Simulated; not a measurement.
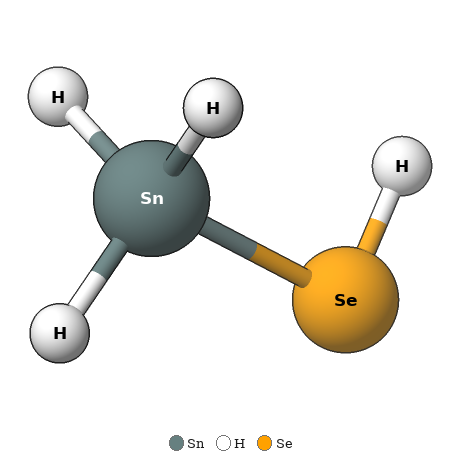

Computed geometry: PBE0-D4/def2-TZVP optimisation. Properties computed with RKS PBE0-D4/def2-TZVPP, core potentials on Sn.

> Give the HOMO energy (Kohn–Sham orbital) at this level.

−6.93 eV.

> What is the HOMO–LUMO gap?

6.14 eV.

Cost: the PBE0-D4/def2-TZVPP run behind this (6 atoms in its input) needed 1.1 s of wall time on 4 threads of AMD EPYC 7R43. The host was shared with other jobs. The program was a development build.
